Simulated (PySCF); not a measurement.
Run report: Au²⁺, atomic calculation

- system: Au²⁺, configuration 1s2 2s2 2p6 3s2 3p6 3d10 4s2 4p6 4d10 4f14 5s2 5p6 5d8 6p1, multiplicity 4.
- method: unrestricted HF, def2-TZVPPD with ECP60, scalar-relativistic core potential (PySCF)

### Input
```python
from pyscf import gto, scf, dft, mp, cc
mol = gto.M(atom="Au 0 0 0", charge=2, spin=3, symmetry="D2h",
            basis="def2-TZVPPD",
            ecp="def2-TZVPPD")
mf = scf.UHF(mol)
mf.irrep_nelec = {'Ag': (3, 1), 'B1g': (1, 1), 'B2g': (1, 1), 'B3g': (1, 1), 'B1u': (1, 1), 'B2u': (2, 1), 'B3u': (1, 1)}
mf.kernel()
```

The script is an equivalent of what the driver set up; the driver started from orbitals of its own, so the log can be shorter than this script's would be, and it computed the properties (radii, ⟨L²⟩, response) afterwards. It held the occupations shell by shell, which the script's counts by irreducible representation don't always enforce.

### Log (extracts)
```
damping factor = 0
level_shift factor = 0
DIIS = <class 'pyscf.scf.diis.CDIIS'>
diis_start_cycle = 1
diis_space = 10
diis_damp = 0
SCF conv_tol = 1e-09
SCF conv_tol_grad = None
number electrons alpha = 10  beta = 7
cycle= 1 E= -133.366343760978  delta_E= -0.00875  |g|= 0.0345  |ddm|= 0.0469
cycle= 2 E= -133.366659639712  delta_E= -0.000316  |g|= 0.00722  |ddm|= 0.0134
cycle= 3 E= -133.366692368847  delta_E= -3.27e-05  |g|= 0.00171  |ddm|= 0.00896
cycle= 4 E= -133.366698689347  delta_E= -6.32e-06  |g|= 0.000728  |ddm|= 0.00569
cycle= 5 E= -133.366700003016  delta_E= -1.31e-06  |g|= 0.000178  |ddm|= 0.00337
cycle= 6 E= -133.366700063113  delta_E= -6.01e-08  |g|= 2.13e-05  |ddm|= 0.00083
cycle= 7 E= -133.366700063477  delta_E= -3.64e-10  |g|= 3.63e-06  |ddm|= 3.23e-05
converged SCF energy = -133.366700063477  <S^2> = 3.7530667  2S+1 = 4.0015331
```

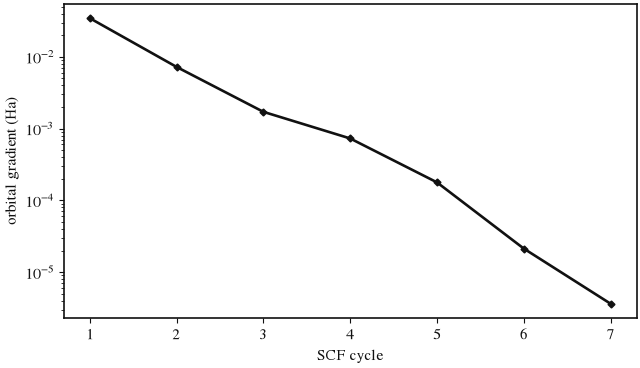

Figure 1. Convergence: orbital gradient against the SCF cycle. The residual falls at every step. It goes from 0.035 to 3.6×10⁻⁶ in 7 steps.

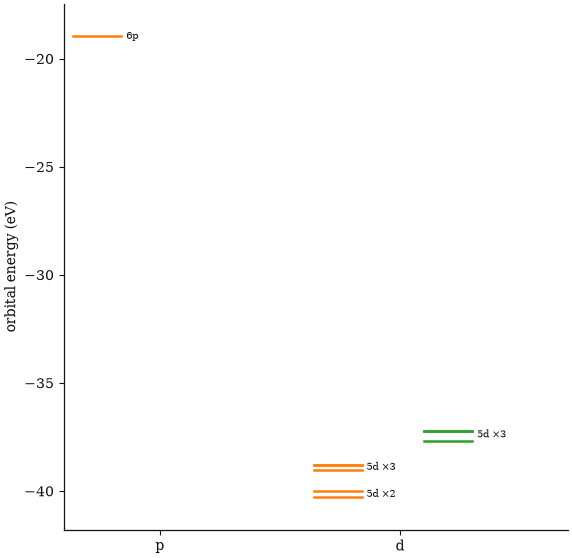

Figure 2. Orbital energies of the mean field, from the top down to −40.3 eV, by angular momentum, α spin at the left of each column and β at the right; ×n counts the orbitals under one label. Empty levels that the record names by l alone aren't drawn. The highest filled orbital is 6p α at −19.0 eV, the lowest empty one d β at −20.9 eV.

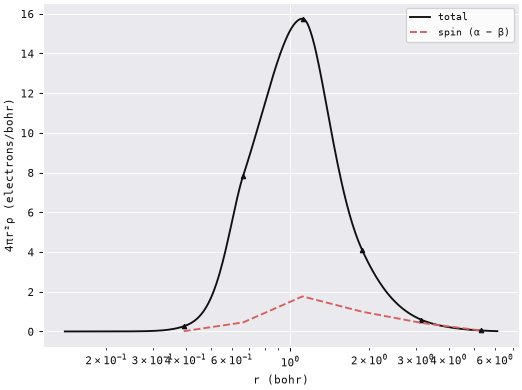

Figure 3. Spherically averaged radial density 4πr²ρ of the mean field (valence electrons alone, under a core potential) and its spin part; markers are the stored points, which are sparse, and the line is a monotone interpolation between them. The largest stored value is 15.8 electrons/bohr at r = 1.1 bohr. Root-mean-square radii of the shells: 5s 1.00, 5p 1.15, 5d 1.55, 6p 3.29 bohr.

### Key numbers

```tsv
quantity	value
outcome	converged
total energy (valence electrons, under a core potential)	−133.366700 hartree
⟨S²⟩	3.753
⟨L²⟩	14.05
SCF iterations	7
hardware	1 CPU thread, shared host
CPU time	3 s (integrals apart)
```

### Notes

The driver held the occupations shell by shell, and empty s levels lie below the filled 6p. This is not the ground configuration of the species. ⟨L²⟩ departs from that of the intended term, so the determinant mixes terms. To bear in mind: unstable response matrix: no polarizability.
